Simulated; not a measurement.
C₂H₉BOSi: several calculations on one system

**1. Relaxation**

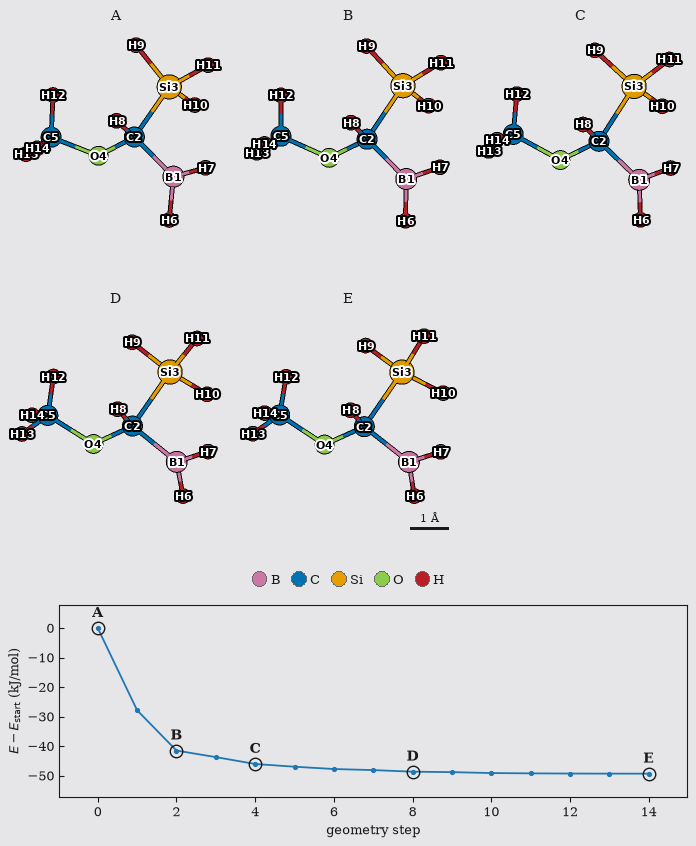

Frames of a relaxation of C2H9BOSi, marked on the history of the run. The picture is a ball-and-stick view, seen at a tilt.

The run was meant to prepare an end point of a later path (torsion) calculation, from a guessed geometry; whether the relaxed structure still is that end point isn't judged here.

The calculation used RKS PBE0/6-31G. (no spin polarisation; force threshold 0.015 eV/Å; at most 40 steps)

Question: Describe the path.

Answer: Over 14 geometry steps the energy falls by 49.3 kJ/mol. The largest force component goes from 2.6 to 0.0065 eV/Å. The largest move after the best rigid fit is that of H6, 0.66 Å. By element the largest moves are H 0.66 Å, O 0.29 Å, C 0.24 Å, B 0.17 Å, Si 0.11 Å. Some distances before and after: C2–Si3 1.849 → 2.000 Å, O4–C5 1.373 → 1.439 Å, C2–H8 1.154 → 1.101 Å, C2–O4 1.394 → 1.439 Å. Among the angles between lasting bonds that change: B1–C2–Si3 106.1° → 95.5°, B1–C2–H8 109.1° → 115.9°, H9–Si3–H11 105.9° → 110.1°. Among other motions, groups turn about C2–Si3 by about 30°. The run took of the order of 2.1 core-minutes on a shared host. From step 0 to 2: H14 moves most (0.17 Å), energy −41.5 kJ/mol. From step 2 to 4: H9 moves most (0.15 Å), energy −4.55 kJ/mol. From step 4 to 8: H6 moves most (0.41 Å), energy −2.61 kJ/mol. From step 8 to 14: H10 moves most (0.16 Å), energy −0.67 kJ/mol.

| step | E − E(0), kJ/mol | largest force component, eV/Å |
| --- | --- | --- |
| 0 | 0.00 | 2.5656 |
| 1 | -27.83 | 1.8055 |
| 2 | -41.49 | 0.7372 |
| 3 | -43.70 | 0.6104 |
| 4 | -46.04 | 0.1725 |
| 5 | -46.96 | 0.1876 |
| 6 | -47.74 | 0.0856 |
| 7 | -48.11 | 0.0804 |
| 8 | -48.64 | 0.1444 |
| 9 | -48.80 | 0.1460 |
| 10 | -49.11 | 0.0497 |
| 11 | -49.21 | 0.0357 |
| 12 | -49.27 | 0.0360 |
| 13 | -49.30 | 0.0161 |
| 14 | -49.32 | 0.0065 |

**2. Relaxation**

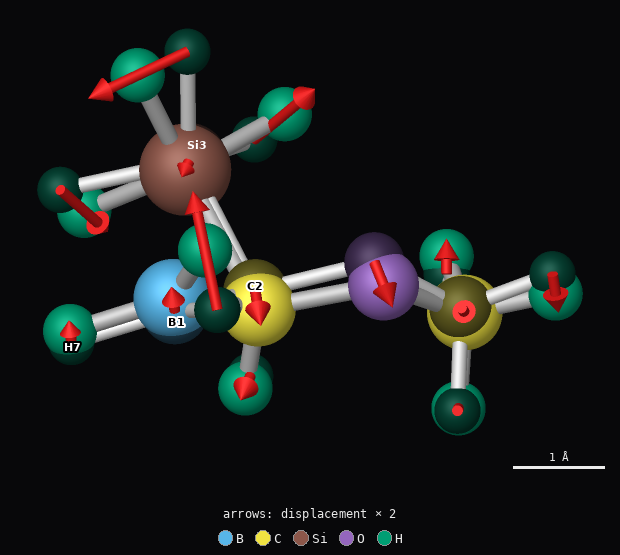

A relaxation of C2H9BOSi. The starting structure is drawn faded, the final one solid; red arrows show the displacements, 2 times their true length. The two geometries are superimposed by the best rigid fit.

The picture is a ball-and-stick view, seen from a free direction.

The run was meant to prepare an end point of a later path (torsion) calculation, from a guessed geometry; whether the relaxed structure still is that end point isn't judged here.

Theory: RKS PBE0/6-31G. (no spin polarisation; force threshold 0.015 eV/Å; at most 40 steps)

Which element moves most?

Hydrogen: up to 0.67 Å, against 0.28 Å for oxygen.

Describe the change and its energy.

The energy falls by 49.5 kJ/mol in 13 accepted moves (14 points after the start). The largest force component goes from 2.6 to 0.0098 eV/Å. The line search rejected the trial step at point 9 of the run, counted from 0. The atom that moves furthest after the best rigid fit is an H atom (0.67 Å). By element the largest moves are H 0.67 Å, O 0.28 Å, C 0.24 Å, B 0.17 Å, Si 0.11 Å. Some distances before and after: C–Si 1.849 → 2.002 Å, C–O 1.373 → 1.440 Å, C–H 1.154 → 1.100 Å, C–O 1.394 → 1.438 Å. Bond angles that change, for instance: B–C–Si 106.1° → 95.2°, B–C–H 109.1° → 116.1°, H–Si–H 105.9° → 110.1°. Among other motions, groups turn about C–Si by about 30°.

**3. Path**

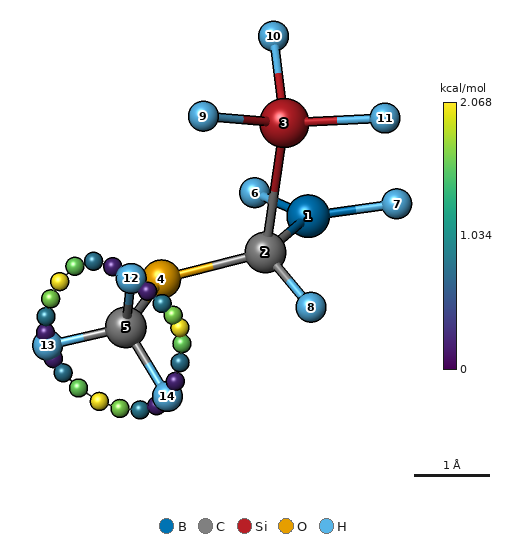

NEB run on C2H9BOSi. Images are numbered from 0 (start) to 8 (end). The start is drawn whole; smaller spheres mark the moving atoms (H) in the later images, joined by lines and coloured by the energy of the image relative to the start. Style: ball-and-stick. Shown from a free direction.

Computed with RKS PBE0/6-31G. Settings: 7 movable images; climbing image; force threshold 0.05 eV/Å; iteration limit 35; starting path by image-dependent pair potential.

What moves, how far, and at what cost in energy?

The motion is a rotation about the O4–C5 bond by about 120°. No bond forms or breaks between the ends. Among the angles between lasting bonds that change up to the highest image: O4–C5–H13 106.2° → 109.2°, O4–C5–H14 111.1° → 108.8°. The barrier is about 2.07 kcal/mol in both directions, with image 4 at the top; the ends have the same energy. The band converged in 5 iterations, with a climbing image at the top.

The run took of the order of 5 core-minutes on a shared host.
